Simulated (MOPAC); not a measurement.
## Run report: GaBH₄S₂O, saddle-point search

GaBH₄S₂O, computed with PM6, closed shell (MOPAC 23.2.5).

The geometry was optimised with PM6.

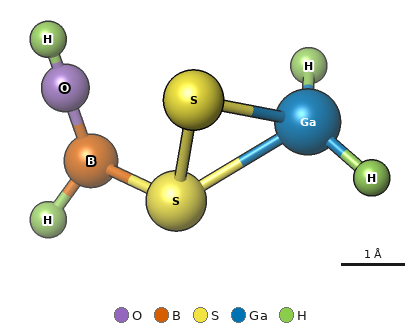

*The structure as given in the input (ball-and-stick view, seen at a tilt). Sticks mark near contacts.*

Bond lengths as drawn: B–H 1.19 Å, B–O 1.29 Å, B–S 1.88 Å, Ga–H 1.49 Å, Ga–S 2.30 to 2.45 Å, H–O 0.86 Å and S–S 2.11 Å.

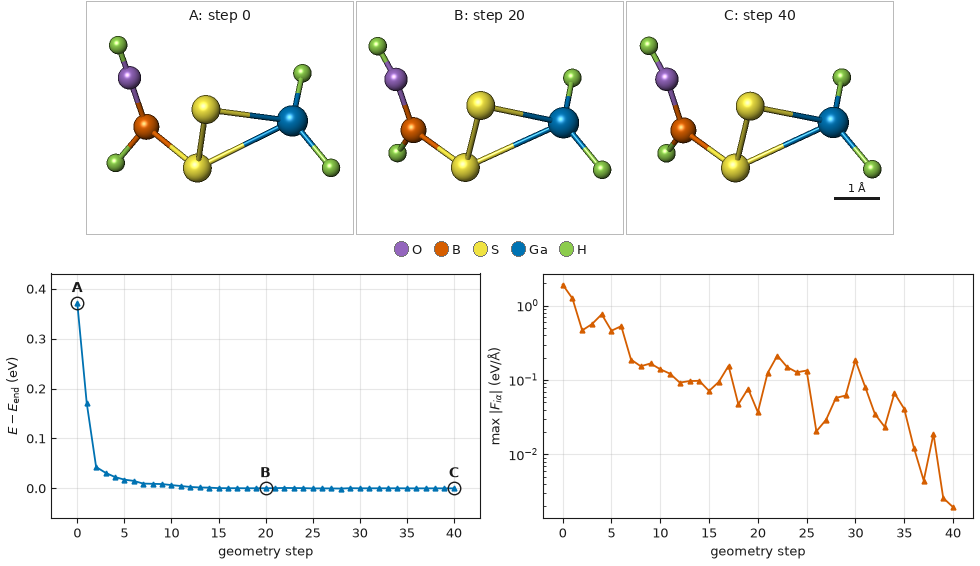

*Frames of the saddle-point search (ball-and-stick view, seen at a tilt) above the curves, on which the letters mark them (steps are counted from 0).*

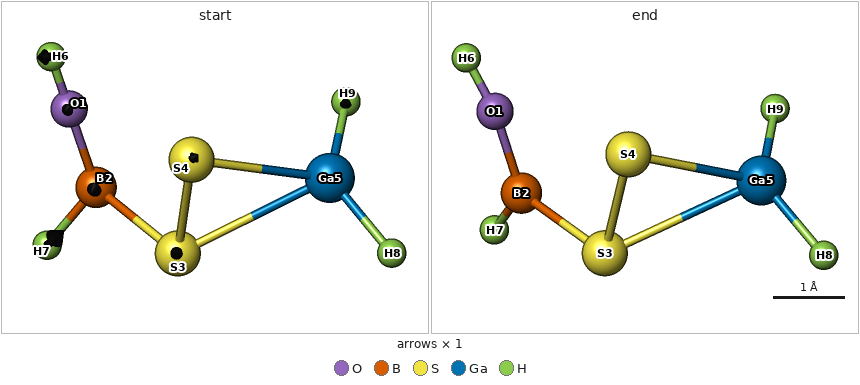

*Before (left) and after (right) the saddle-point search, at one scale (ball-and-stick view, seen at a tilt). The black arrows give the displacements, at true length.*

After 40 geometry steps the energy has fallen by 0.371 eV. The largest force component goes from 1.9 to 0.002 eV/Å. The atom that moves furthest after the best rigid fit is H7 (0.43 Å). By element the largest moves are H 0.43 Å, B 0.23 Å, S 0.17 Å, O 0.15 Å, Ga 0.05 Å. Distances before and after: B2–S3 1.882 → 1.834 Å, S3–Ga5 2.449 → 2.463 Å, O1–B2 1.288 → 1.301 Å, B2–H7 1.190 → 1.182 Å. Among the angles that change: B2–O1–H6 180.0° → 160.7°, S3–B2–H7 106.3° → 120.7°. (Atoms are counted from 1 in the order of the input.)

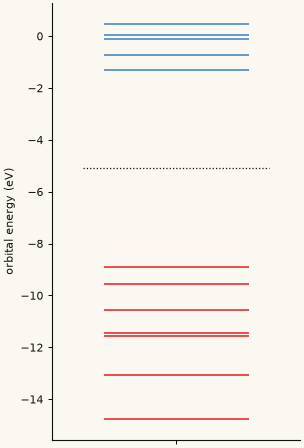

*Orbital energies near the frontier; the dotted line parts filled from empty levels, and levels within 0.02 eV of each other stand side by side.*

Highest filled −8.88 eV, lowest empty −1.30 eV, 7.58 eV apart.

These pictures come from the run below.

Input (input.mop)
```
PM6 TS GNORM=0.1 CYCLES=150 THREADS=1 AUX(PRECISION=6)
job BGaH4OS2
OBS[S][GaH2]
O      0.000000 +1     0.000000 +1     0.000000 +1
B      1.287870 +1     0.000000 +1     0.000000 +1
S      1.972560 +1     1.753390 +1     0.000000 +1
S      0.223460 +1     2.923310 +1    -0.100700 +1
Ga     1.508250 +1     3.082530 +1    -2.003750 +1
H     -0.858920 +1     0.000030 +1     0.000110 +1
H      1.997780 +1    -0.635240 +1     0.713890 +1
H      2.467700 +1     4.217020 +1    -1.971830 +1
H      1.044470 +1     2.186450 +1    -3.093480 +1
```

Launch command:
```bash
mopac input.mop
```

What the program printed
```
MOPAC v23.2.5
PM6 CALCULATION RESULTS

 *  PM6        - The PM6 Hamiltonian to be used
 *  TS         - USE EF ROUTINE FOR TS SEARCH
 *  THREADS=1  - MULTI-THREADING NOT USED
 *  CYCLES=    - DO A MAXIMUM OF 150 STEPS
 *  GNORM      - EXIT WHEN GRADIENT NORM DROPS BELOW 0.100
 *  AUX        - OUTPUT AUXILIARY INFORMATION
PM6 TS GNORM=0.1 CYCLES=150 THREADS=1 AUX(PRECISION=6)
 job BGaH4OS2
 OBS[S][GaH2]
   ATOM   CHEMICAL          X               Y               Z
  NUMBER   SYMBOL      (ANGSTROMS)     (ANGSTROMS)     (ANGSTROMS)

     1       O          0.00000000  *   0.00000000  *   0.00000000  *
     2       B          1.28787000  *   0.00000000  *   0.00000000  *
     3       S          1.97256000  *   1.75339000  *   0.00000000  *
     4       S          0.22346000  *   2.92331000  *  -0.10070000  *
     5      Ga          1.50825000  *   3.08253000  *  -2.00375000  *
     6       H         -0.85892000  *   0.00003000  *   0.00011000  *
     7       H          1.99778000  *  -0.63524000  *   0.71389000  *
     8       H          2.46770000  *   4.21702000  *  -1.97183000  *
     9       H          1.04447000  *   2.18645000  *  -3.09348000  *

          CARTESIAN COORDINATES

    NO.       ATOM           X           Y           Z

     1         O          0.0000      0.0000      0.0000
     2         B          1.2879      0.0000      0.0000
     3         S          1.9726      1.7534      0.0000
     4         S          0.2235      2.9233     -0.1007
     5        Ga          1.5082      3.0825     -2.0038
     6         H         -0.8589      0.0000      0.0001
     7         H          1.9978     -0.6352      0.7139
     8         H          2.4677      4.2170     -1.9718
     9         H          1.0445      2.1864     -3.0935

           Empirical Formula: H4 O B S2 Ga  =     9 atoms

      MOLECULAR POINT GROUP   :   C1

      RHF CALCULATION, NO. OF DOUBLY OCCUPIED LEVELS = 14

          Transition state refinement using EF

          HESSIAN CALCULATED NUMERICALLY

 CYCLE:     1 TIME:   0.156 TIME LEFT:  2.00D  GRAD.:    63.429 HEAT: -78.07239
 CYCLE:     2 TIME:   0.008 TIME LEFT:  2.00D  GRAD.:    39.422 HEAT: -82.68094
 CYCLE:     3 TIME:   0.012 TIME LEFT:  2.00D  GRAD.:    20.876 HEAT: -85.64717
 CYCLE:     4 TIME:   0.012 TIME LEFT:  2.00D  GRAD.:    19.429 HEAT: -85.91433
 CYCLE:     5 TIME:   0.016 TIME LEFT:  2.00D  GRAD.:    26.146 HEAT: -86.11111
 CYCLE:     6 TIME:   0.012 TIME LEFT:  2.00D  GRAD.:    16.234 HEAT: -86.23200
 CYCLE:     7 TIME:   0.016 TIME LEFT:  2.00D  GRAD.:    18.191 HEAT: -86.29022
 CYCLE:     8 TIME:   0.012 TIME LEFT:  2.00D  GRAD.:     7.458 HEAT: -86.41423
 CYCLE:     9 TIME:   0.016 TIME LEFT:  2.00D  GRAD.:     7.649 HEAT: -86.42525
 CYCLE:    10 TIME:   0.008 TIME LEFT:  2.00D  GRAD.:     5.635 HEAT: -86.43609
 CYCLE:    11 TIME:   0.008 TIME LEFT:  2.00D  GRAD.:     5.430 HEAT: -86.48457
 CYCLE:    12 TIME:   0.008 TIME LEFT:  2.00D  GRAD.:     4.682 HEAT: -86.52609
 CYCLE:    13 TIME:   0.008 TIME LEFT:  2.00D  GRAD.:     4.298 HEAT: -86.56967
 CYCLE:    14 TIME:   0.008 TIME LEFT:  2.00D  GRAD.:     3.099 HEAT: -86.59308
 CYCLE:    15 TIME:   0.012 TIME LEFT:  2.00D  GRAD.:     4.382 HEAT: -86.60178
 CYCLE:    16 TIME:   0.008 TIME LEFT:  2.00D  GRAD.:     2.593 HEAT: -86.62454
 CYCLE:    17 TIME:   0.008 TIME LEFT:  2.00D  GRAD.:     3.988 HEAT: -86.62838
 CYCLE:    18 TIME:   0.008 TIME LEFT:  2.00D  GRAD.:     5.093 HEAT: -86.62761
 CYCLE:    19 TIME:   0.023 TIME LEFT:  2.00D  GRAD.:     1.750 HEAT: -86.63096
 CYCLE:    20 TIME:   0.008 TIME LEFT:  2.00D  GRAD.:     2.747 HEAT: -86.62973
 CYCLE:    21 TIME:   0.008 TIME LEFT:  2.00D  GRAD.:     1.396 HEAT: -86.63036
 CYCLE:    22 TIME:   0.008 TIME LEFT:  2.00D  GRAD.:     4.190 HEAT: -86.62557
 CYCLE:    23 TIME:   0.023 TIME LEFT:  2.00D  GRAD.:     6.799 HEAT: -86.61574
 CYCLE:    24 TIME:   0.004 TIME LEFT:  2.00D  GRAD.:     5.402 HEAT: -86.62034
 CYCLE:    25 TIME:   0.012 TIME LEFT:  2.00D  GRAD.:     4.766 HEAT: -86.62439
 CYCLE:    26 TIME:   0.016 TIME LEFT:  2.00D  GRAD.:     3.900 HEAT: -86.63708
 CYCLE:    27 TIME:   0.004 TIME LEFT:  2.00D  GRAD.:     0.933 HEAT: -86.63668
 CYCLE:    28 TIME:   0.008 TIME LEFT:  2.00D  GRAD.:     1.255 HEAT: -86.63934
 CYCLE:    29 TIME:   0.012 TIME LEFT:  2.00D  GRAD.:     2.554 HEAT: -86.64461
 CYCLE:    30 TIME:   0.016 TIME LEFT:  2.00D  GRAD.:     2.520 HEAT: -86.62689
 CYCLE:    31 TIME:   0.008 TIME LEFT:  2.00D  GRAD.:     5.782 HEAT: -86.63319
 CYCLE:    31 TIME:   0.008 TIME LEFT:  2.00D  GRAD.:     2.846 HEAT: -86.63324
 CYCLE:    31 TIME:   0.004 TIME LEFT:  2.00D  GRAD.:     1.518 HEAT: -86.63172
 CYCLE:    32 TIME:   0.008 TIME LEFT:  2.00D  GRAD.:     1.034 HEAT: -86.63229
 CYCLE:    33 TIME:   0.008 TIME LEFT:  2.00D  GRAD.:     2.100 HEAT: -86.63103
 CYCLE:    34 TIME:   0.008 TIME LEFT:  2.00D  GRAD.:     1.548 HEAT: -86.63408
 CYCLE:    35 TIME:   0.012 TIME LEFT:  2.00D  GRAD.:     0.372 HEAT: -86.63520
 CYCLE:    36 TIME:   0.004 TIME LEFT:  2.00D  GRAD.:     0.191 HEAT: -86.63514
 CYCLE:    37 TIME:   0.008 TIME LEFT:  2.00D  GRAD.:     0.601 HEAT: -86.63490
 CYCLE:    38 TIME:   0.008 TIME LEFT:  2.00D  GRAD.:     0.114 HEAT: -86.63535
 CYCLE:    39 TIME:   0.004 TIME LEFT:  2.00D  GRAD.:     0.080 HEAT: -86.63537

     GRADIENT =  0.07958 IS LESS THAN CUTOFF =  0.10000

 -------------------------------------------------------------------------------
 PM6 TS GNORM=0.1 CYCLES=150 THREADS=1 AUX(PRECISION=6)
 job BGaH4OS2
 OBS[S][GaH2]

     GEOMETRY OPTIMISED USING EIGENVECTOR FOLLOWING (TS).
     SCF FIELD WAS ACHIEVED

                              PM6 CALCULATION

          FINAL HEAT OF FORMATION =        -86.63537 KCAL/MOL =    -362.48240 KJ/MOL

          COSMO AREA              =        139.83 SQUARE ANGSTROMS
          COSMO VOLUME            =        134.14 CUBIC ANGSTROMS

          GRADIENT NORM           =          0.07958          =       0.02653 PER ATOM
          IONIZATION POTENTIAL    =          8.884614 EV
          HOMO LUMO ENERGIES (EV) =         -8.885 -1.295
          NO. OF FILLED LEVELS    =         14
          MOLECULAR WEIGHT        =        164.6960         POINT GROUP:  C1

          MOLECULAR DIMENSIONS (Angstroms)

            Atom       Atom       Distance
            H     8    H     6     5.95809
            H     7    S     4     3.75285
            S     3    H     9     3.09327

          SCF CALCULATIONS        =         78

          WALL-CLOCK TIME         =      0.566 SECONDS
          COMPUTATION TIME        =      0.560 SECONDS

   ATOM   CHEMICAL          X               Y               Z
  NUMBER   SYMBOL      (ANGSTROMS)     (ANGSTROMS)     (ANGSTROMS)

     1       O         -0.01506791  *   0.02056709  *   0.06743062  *
     2       B          1.28520882  *   0.06242524  *   0.07317383  *
     3       S          1.93895216  *   1.77510469  *   0.03953165  *
     4       S          0.20739908  *   2.95783045  *  -0.12991212  *
     5      Ga          1.53358254  *   3.07672347  *  -2.01171587  *
     6       H         -0.82149045  *  -0.29004934  *   0.08100928  *
     7       H          2.01820800  *  -0.86233496  *   0.14407416  *
     8       H          2.50291918  *   4.20358494  *  -1.98160795  *
     9       H          1.08955531  *   2.16181302  *  -3.09502572  *

                             CARTESIAN COORDINATES

   1    O       -0.015067914     0.020567087     0.067430619
   2    B        1.285208825     0.062425240     0.073173831
   3    S        1.938952157     1.775104688     0.039531653
   4    S        0.207399076     2.957830451    -0.129912116
   5   Ga        1.533582538     3.076723470    -2.011715873
   6    H       -0.821490447    -0.290049338     0.081009277
   7    H        2.018208002    -0.862334959     0.144074161
   8    H        2.502919176     4.203584944    -1.981607948
   9    H        1.089555306     2.161813018    -3.095025718

           Empirical Formula: H4 O B S2 Ga  =     9 atoms

      MOLECULAR POINT GROUP   :   C1

                  EIGENVALUES
 -31.75094 -30.86910 -24.90999 -22.78996 -18.24793 -16.40731 -15.30364 -14.76859
 -13.05863 -11.55914 -11.43641 -10.54707  -9.54337  -8.88461  -1.29546  -0.72207
  -0.13251   0.05659   0.47904   1.03988   1.12515   1.42394   1.65730   1.74224
   1.78710   1.85485   1.89256   1.98086   2.14591   2.88461   3.76701   4.54770
   4.98159   5.76041

              NET ATOMIC CHARGES AND DIPOLE CONTRIBUTIONS

  ATOM NO.   TYPE          CHARGE      No. of ELECS.   s-Pop       p-Pop       d-Pop
    1          O          -0.527945        6.5279     1.51173     5.01621
    2          B           0.343579        2.6564     1.03495     1.62147
    3          S          -0.064649        6.0646     1.90727     4.03092     0.12646
    4          S          -0.231781        6.2318     1.96193     4.18978     0.08007
    5         Ga          -0.308720        3.3087     1.30628     2.00244
    6          H           0.370898        0.6291     0.62910
    7          H           0.083930        0.9161     0.91607
    8          H           0.171399        0.8286     0.82860
    9          H           0.163287        0.8367     0.83671
 DIPOLE           X         Y         Z       TOTAL
 POINT-CHG.     1.317    -4.064    -0.791     4.345
 HYBRID        -1.602     0.600     0.605     1.815
 SUM           -0.285    -3.464    -0.186     3.481

          ATOMIC ORBITAL ELECTRON POPULATIONS

     Atom    s        px        py        pz      x^2-y^2     xz        z^2       yz        xy
    1  O   1.51173   1.35235   1.87612   1.78774
    2  B   1.03495   0.64069   0.69643   0.28435
    3  S   1.90727   1.21870   1.15196   1.66027   0.05784   0.00738   0.02467   0.00751   0.02906
    4  S   1.96193   1.20758   1.53864   1.44356   0.00646   0.01728   0.02291   0.00556   0.02786
    5 Ga   1.30628   0.62660   0.72425   0.65158
    6  H   0.62910
    7  H   0.91607
    8  H   0.82860
    9  H   0.83671

 *                    *
 * JOB ENDED NORMALLY *
 *                    *

 TOTAL JOB TIME:             0.57 SECONDS

 == MOPAC DONE ==
```

Trajectory as extended XYZ (Å, eV, eV/Å), 12 of the 41 frames kept, from step=0 to step=40
```
9
Properties=species:S:1:pos:R:3:forces:R:3 step=0 energy=-3.38554
O     0.0000    0.0000    0.0000   -0.0287  -0.5694  -0.2511
B     1.2879    0.0000    0.0000    0.1334   1.3546   1.9132
S     1.9726    1.7534    0.0000   -0.1079  -0.2680  -0.5976
S     0.2235    2.9233   -0.1007   -0.0765  -0.0044   0.0068
Ga    1.5083    3.0825   -2.0038    0.1114   0.0191   0.0092
H    -0.8589    0.0000    0.0001    0.0154   0.1259  -0.2416
H     1.9978   -0.6352    0.7139   -0.0182  -0.6936  -0.8043
H     2.4677    4.2170   -1.9718   -0.0262   0.0275  -0.0239
H     1.0445    2.1864   -3.0925   -0.0028   0.0082  -0.0106
9
Properties=species:S:1:pos:R:3:forces:R:3 step=4 energy=-3.73413
O     0.0036    0.0062   -0.0903   -0.7635  -0.0191   0.0418
B     1.2746    0.0624    0.1685    0.5580  -0.2558   0.1082
S     1.9560    1.7598    0.0297    0.0025  -0.0055   0.0077
S     0.2625    3.0034   -0.0819   -0.0238  -0.0202   0.0015
Ga    1.4953    3.0751   -2.0206    0.0174  -0.0295   0.0075
H    -0.8049   -0.3876   -0.0562    0.4087   0.0778  -0.0555
H     1.9863   -0.8407    0.4974   -0.2081   0.2730  -0.1235
H     2.5058    4.1660   -2.0360    0.0044  -0.0079   0.0029
H     0.9736    2.1756   -3.0820    0.0044  -0.0128   0.0095
9
Properties=species:S:1:pos:R:3:forces:R:3 step=7 energy=-3.74728
O    -0.0011    0.0107   -0.0836   -0.0250   0.0684   0.0365
B     1.2831    0.0669    0.1438   -0.1217   0.1884  -0.0290
S     1.9538    1.7724    0.0420   -0.0143  -0.0376   0.0182
S     0.2597    3.0141   -0.0743   -0.0221  -0.0122  -0.0106
Ga    1.4945    3.0571   -2.0153    0.0162  -0.0008   0.0089
H    -0.7883   -0.3722   -0.1124    0.0823  -0.0345  -0.0013
H     1.9992   -0.8176    0.4412    0.0806  -0.1676  -0.0046
H     2.5116    4.1399   -2.0438    0.0098   0.0186  -0.0044
H     0.9647    2.1492   -3.0638   -0.0058  -0.0226  -0.0135
9
Properties=species:S:1:pos:R:3:forces:R:3 step=11 energy=-3.75213
O    -0.0084   -0.0004   -0.0037    0.1217  -0.0028  -0.0157
B     1.2852    0.0609    0.1188   -0.0558   0.0994   0.0340
S     1.9482    1.7708    0.0355   -0.0171  -0.0228   0.0045
S     0.2364    2.9865   -0.1010   -0.0076  -0.0101  -0.0083
Ga    1.5117    3.0723   -2.0162    0.0065  -0.0073   0.0065
H    -0.8110   -0.2991   -0.0582   -0.0782  -0.0004   0.0127
H     2.0133   -0.8425    0.3372    0.0265  -0.0480  -0.0367
H     2.5133    4.1712   -2.0120   -0.0030   0.0013  -0.0016
H     1.0133    2.1714   -3.0875    0.0071  -0.0092   0.0046
9
Properties=species:S:1:pos:R:3:forces:R:3 step=15 energy=-3.75640
O    -0.0133    0.0427    0.0242    0.0528   0.0237   0.0241
B     1.2888    0.0666    0.0845   -0.0713   0.0415  -0.0022
S     1.9509    1.7771    0.0472   -0.0053  -0.0177  -0.0051
S     0.2166    2.9579   -0.1152   -0.0010  -0.0021  -0.0020
Ga    1.5214    3.0661   -2.0107    0.0055   0.0010   0.0020
H    -0.8159   -0.2855    0.0301    0.0056  -0.0273  -0.0085
H     2.0097   -0.8618    0.2002    0.0116  -0.0209  -0.0048
H     2.4852    4.1979   -2.0005    0.0042   0.0012   0.0004
H     1.0734    2.1374   -3.0804   -0.0021   0.0005  -0.0039
9
Properties=species:S:1:pos:R:3:forces:R:3 step=18 energy=-3.75667
O    -0.0135    0.0062    0.0711   -0.0220  -0.0122   0.0005
B     1.2851    0.0613    0.0734    0.0473  -0.0225  -0.0209
S     1.9324    1.7766    0.0411    0.0010  -0.0025  -0.0012
S     0.2081    2.9689   -0.1304    0.0023  -0.0028   0.0010
Ga    1.5352    3.0768   -2.0126   -0.0010  -0.0018   0.0021
H    -0.8208   -0.2990    0.0801   -0.0007   0.0117   0.0046
H     2.0272   -0.8589    0.1337   -0.0256   0.0306   0.0097
H     2.5182    4.1921   -1.9836   -0.0062   0.0002   0.0011
H     1.0778    2.1685   -3.0961    0.0049  -0.0009   0.0031
9
Properties=species:S:1:pos:R:3:forces:R:3 step=22 energy=-3.75601
O    -0.0145    0.0152    0.0615   -0.0588  -0.0008   0.0145
B     1.2834    0.0626    0.0767    0.2132  -0.0830  -0.0381
S     1.9370    1.7774    0.0423   -0.0100  -0.0349   0.0111
S     0.2099    2.9658   -0.1274   -0.0037   0.0027   0.0014
Ga    1.5327    3.0747   -2.0121   -0.0011  -0.0029   0.0047
H    -0.8181   -0.2992    0.0721   -0.0326  -0.0052   0.0011
H     2.0262   -0.8624    0.1405   -0.1068   0.1235   0.0114
H     2.5081    4.1962   -1.9885    0.0003   0.0037   0.0014
H     1.0808    2.1580   -3.0902   -0.0005  -0.0030  -0.0074
9
Properties=species:S:1:pos:R:3:forces:R:3 step=25 energy=-3.75694
O    -0.0141    0.0255    0.0615   -0.1341   0.0067   0.0031
B     1.2854    0.0630    0.0728    0.0933   0.0085  -0.0087
S     1.9378    1.7764    0.0428    0.0042  -0.0036  -0.0022
S     0.2085    2.9622   -0.1274    0.0047  -0.0004  -0.0029
Ga    1.5326    3.0738   -2.0113   -0.0078  -0.0119  -0.0053
H    -0.8159   -0.3088    0.0745    0.0342  -0.0061   0.0007
H     2.0196   -0.8608    0.1419    0.0007  -0.0049   0.0057
H     2.5064    4.1967   -1.9878    0.0001   0.0040   0.0025
H     1.0827    2.1566   -3.0910    0.0047   0.0076   0.0071
9
Properties=species:S:1:pos:R:3:forces:R:3 step=29 energy=-3.75650
O    -0.0115   -0.0050    0.0575    0.0620  -0.0166  -0.0083
B     1.2861    0.0611    0.0800    0.0027   0.0461  -0.0142
S     1.9320    1.7784    0.0423   -0.0107  -0.0271   0.0012
S     0.2136    2.9802   -0.1236    0.0014  -0.0056  -0.0003
Ga    1.5313    3.0735   -2.0132    0.0055   0.0077  -0.0042
H    -0.8190   -0.2960    0.0473   -0.0588   0.0128   0.0109
H     2.0320   -0.8520    0.1636    0.0040  -0.0105   0.0056
H     2.5268    4.1785   -1.9909   -0.0167  -0.0063  -0.0005
H     1.0557    2.1708   -3.0939    0.0107  -0.0005   0.0099
9
Properties=species:S:1:pos:R:3:forces:R:3 step=33 energy=-3.75673
O    -0.0116   -0.0049    0.0592    0.0219  -0.0185  -0.0021
B     1.2861    0.0623    0.0789   -0.0049  -0.0077  -0.0076
S     1.9317    1.7775    0.0414    0.0009   0.0002  -0.0008
S     0.2129    2.9783   -0.1249   -0.0015  -0.0034   0.0006
Ga    1.5321    3.0747   -2.0132   -0.0012   0.0006   0.0012
H    -0.8211   -0.2966    0.0578   -0.0167   0.0235   0.0049
H     2.0303   -0.8530    0.1618    0.0001   0.0044   0.0020
H     2.5256    4.1803   -1.9884   -0.0051   0.0062  -0.0009
H     1.0598    2.1718   -3.0947    0.0066  -0.0052   0.0029
9
Properties=species:S:1:pos:R:3:forces:R:3 step=36 energy=-3.75686
O    -0.0148    0.0206    0.0674    0.0006  -0.0021  -0.0009
B     1.2853    0.0623    0.0728   -0.0001   0.0122  -0.0027
S     1.9391    1.7756    0.0402   -0.0021  -0.0065  -0.0016
S     0.2074    2.9580   -0.1297    0.0005  -0.0006   0.0002
Ga    1.5334    3.0762   -2.0117   -0.0002   0.0004   0.0005
H    -0.8216   -0.2883    0.0789   -0.0025   0.0009   0.0015
H     2.0183   -0.8623    0.1424    0.0038  -0.0043   0.0024
H     2.5027    4.2032   -1.9821   -0.0003  -0.0001   0.0002
H     1.0892    2.1611   -3.0948    0.0004   0.0001   0.0004
9
Properties=species:S:1:pos:R:3:forces:R:3 step=40 energy=-3.75686
O    -0.0151    0.0206    0.0674   -0.0002   0.0005   0.0011
B     1.2852    0.0624    0.0732   -0.0013   0.0002  -0.0020
S     1.9390    1.7751    0.0395    0.0001  -0.0002  -0.0005
S     0.2074    2.9578   -0.1299    0.0004  -0.0001   0.0001
Ga    1.5336    3.0767   -2.0117   -0.0005  -0.0002  -0.0002
H    -0.8215   -0.2900    0.0810    0.0007   0.0001  -0.0001
H     2.0182   -0.8623    0.1441    0.0008  -0.0007   0.0014
H     2.5029    4.2036   -1.9816   -0.0002   0.0001   0.0002
H     1.0896    2.1618   -3.0950    0.0002   0.0004   0.0000
```

Key numbers

```csv
quantity,value
outcome,converged
heat of formation,−86.64 kcal/mol
basis functions,34
largest force,0.002 eV/Å
HOMO,−8.88 eV
LUMO,−1.29 eV
dipole moment,3.48 D
hardware,"1 thread of Arm Neoverse N1, 54 GiB of memory available, shared host"
wall time,0.59 s
peak memory,0.071 GiB
```

Notes

MOPAC's energies along a path are heats of formation.
